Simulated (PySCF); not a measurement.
## Electronic structure of C₂H₅BClO₂ (charge −1) in real space

The calculation's input:

```
{"job": {"kind": "uv", "xc": "PBE0", "basis": "def2-SVPD", "nstates": 6, "ntriplets": 2}, "charge": -1, "multiplicity": 1}
Cl     2.103410    -0.504996     1.411281
B      1.294844    -0.267994    -0.373532
O      0.693524     1.050229    -0.408626
C     -0.608058     0.924103     0.065451
C     -0.938090    -0.590780     0.010723
O      0.202429    -1.214176    -0.484859
H      2.190986    -0.435691    -1.133497
H     -1.283332     1.517436    -0.570958
H     -0.682409     1.298218     1.099471
H     -1.786392    -0.804812    -0.658322
H     -1.181489    -0.968865     1.016903
```

Launched as:

```sh
OMP_NUM_THREADS=1 python probes_run.py task.json out
```

Geometry: GFN2-xTB.

The calculation used PBE0/def2-SVPD, SCF density, gas phase in PySCF.

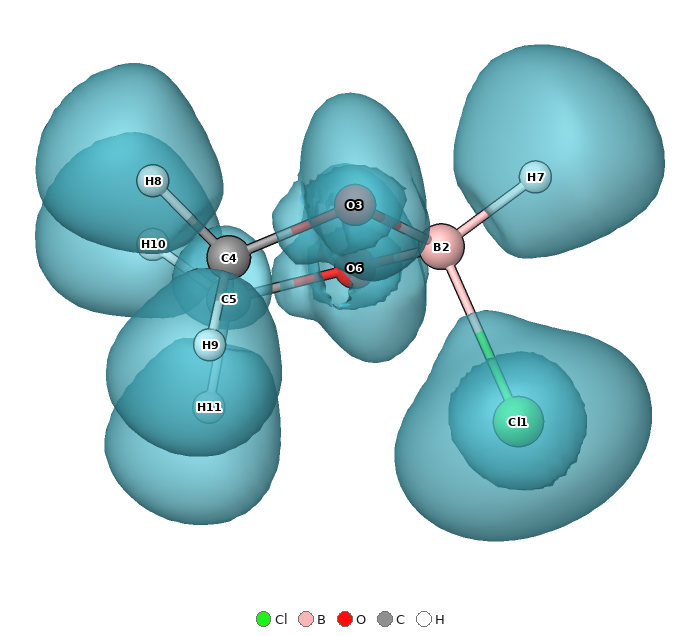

Figure 1. Isosurface of the ELF at 0.75 (cyan), seen from one side. Core shells and regions of very low density are left out.

> Identify the bonds, lone pairs and shells in this picture.

The surface consists of one region between bonded C–C atoms (shared pairs), five regions around hydrogen nuclei, one region on Cl in which the atom's valence shell and bonds are merged and two regions on O in which the atom's valence shell and bonds are merged. Profiles from the grid: C–O (1.39 Å): the ELF peaks at about 0.90 between the atoms (a polar covalent bond). B–O (1.45 Å): the ELF peaks at about 0.90 between the atoms; a polar covalent bond.

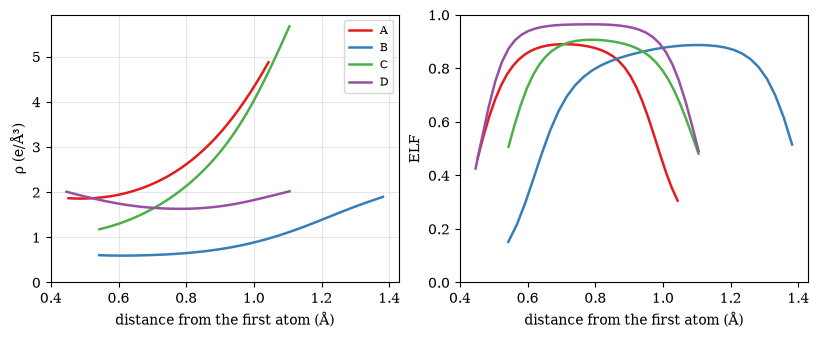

Figure 2. Electron density and electron localisation function along straight lines between neighbouring atoms. The curves leave out the atomic cores.

> Which curve belongs to which contact (B–Cl, B–O, C–C and C–O)? The first atom named is at distance zero.

Curve A: C–O (1.39 Å): the density is about 2.2 e/Å³ at the midpoint, with its minimum of 1.9 e/Å³ about 0.5 Å from C; the ELF peaks at about 0.90 between the atoms: a polar covalent bond. Curve B: B–Cl (1.97 Å): ρ at the midpoint is about 0.86 e/Å³, with its minimum of 0.59 e/Å³ about 0.6 Å from B; the ELF peaks at about 0.90 between the atoms: a shared but strongly polarised pair. Curve C: B–O (1.45 Å): ρ at the midpoint is about 1.7 e/Å³; the ELF peaks at about 0.90 between the atoms (a polar covalent bond). Curve D: C–C (1.55 Å): the density is about 1.6 e/Å³ at the midpoint; the ELF peaks at about 0.95 between the atoms (a shared electron pair).

The TDDFT PBE0/def2-SVPD run behind this (11 atoms in its input) took 31 s (wall time) on one thread of Arm Neoverse N1, with a peak memory of 0.72 GiB. The host was shared with other jobs, which can slow a run.
